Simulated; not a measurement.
## Electronic structure of Cl2GeH2O in real space

| atom | x (Å) | y (Å) | z (Å) |
| --- | --- | --- | --- |
| Ge | 0.2818 | -0.0384 | -0.0211 |
| Cl | 0.4282 | 0.0713 | 2.1176 |
| H | 1.6485 | 0.0132 | -0.6593 |
| O | -0.6645 | 1.2938 | -0.6035 |
| H | -1.5553 | 1.3855 | -0.2980 |
| Cl | -0.7184 | -1.8790 | -0.4899 |

These are results of RHF/def2-SVP, not measurements.

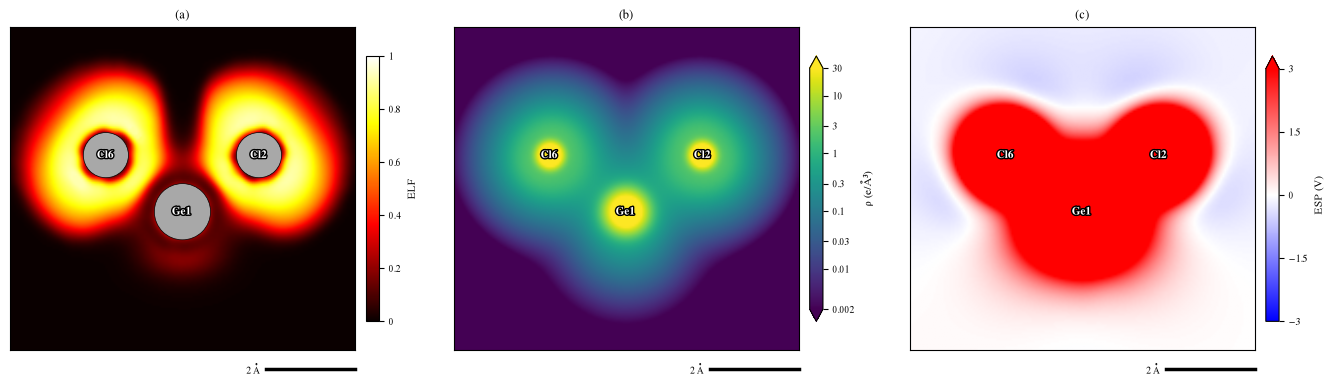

Figure 1. (a) electron localisation function; (b) total electron density; (c) electrostatic potential on the plane of atoms Cl2, Ge1 and Cl6. Grey discs cover the atomic cores in the ELF map.

Q: Interpret the plot.

A:
- Atoms in the plane: Ge and Cl.
- Ge–Cl (2.15 Å): the density is about 0.75 e/Å³ at the midpoint, with its minimum of 0.67 e/Å³ about 0.9 Å from Ge; the ELF peaks at about 0.85 in the valence shell of Cl, 0.9 Å from its nucleus, and is about 0.70 at the midpoint.
- The ELF also peaks beside Cl6 and Cl2, away from the bonds: lone-pair regions.
- In this plane, outside the dense part of the molecule, the potential is most negative (−0.5 V) near Cl2 and Cl6.

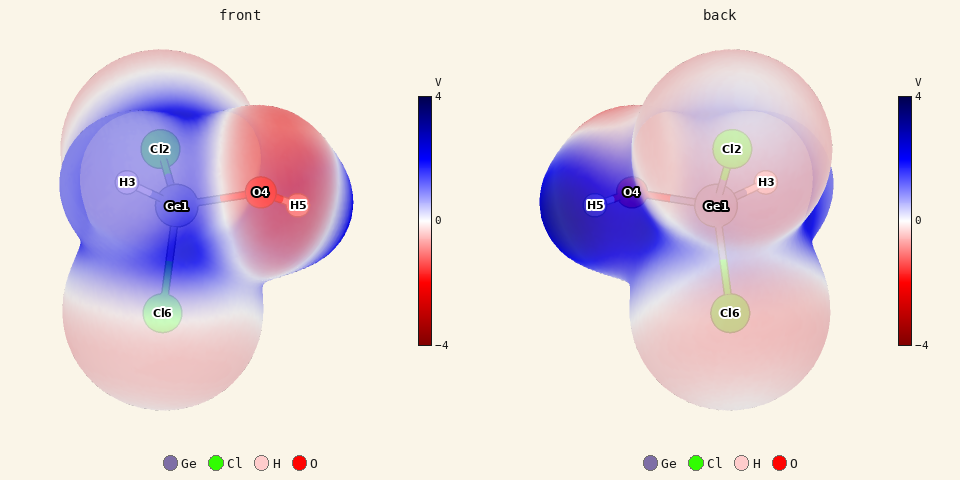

Figure 2. The electrostatic potential painted on the density surface at 0.002 e/bohr³, seen from the front and from behind; red is negative and blue positive.

Q: Where is the surface potential most negative and most positive?

A: The most negative region (about −1.3 V, or −30 kcal/mol for a unit charge) lies over O4, the most positive (about +3.0 V, or +69 kcal/mol for a unit charge) over H5. O4 is a likely acceptor of a hydrogen bond.

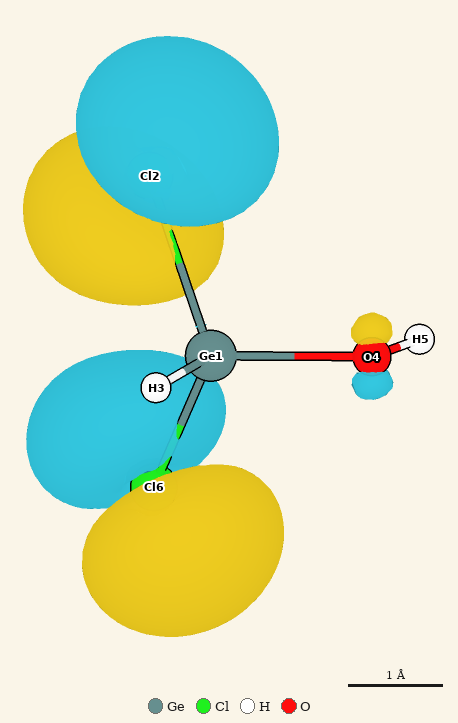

Figure 3. The HOMO at ±0.1 Å⁻³ᐟ² (yellow and cyan are the two phases), seen at a tilt.

Q: What is the character of this orbital?

A: By Hirshfeld shares it lies mainly on Cl2 (about 45 %) and Cl6 (about 45 %); largely a combination of lone pairs on Cl2 and Cl6. Its energy is −12.49 eV.

The run behind this (6 atoms in its input) took 36 s of wall time on one thread of Arm Neoverse N1, with a peak memory of 0.19 GiB. The command was `dft run input.yaml --threads 1 --pin off --max-ram 2048MiB --backend cpu --events-out ev --progress --plain --runs-dir out`. The host was shared, and the program was a development build.
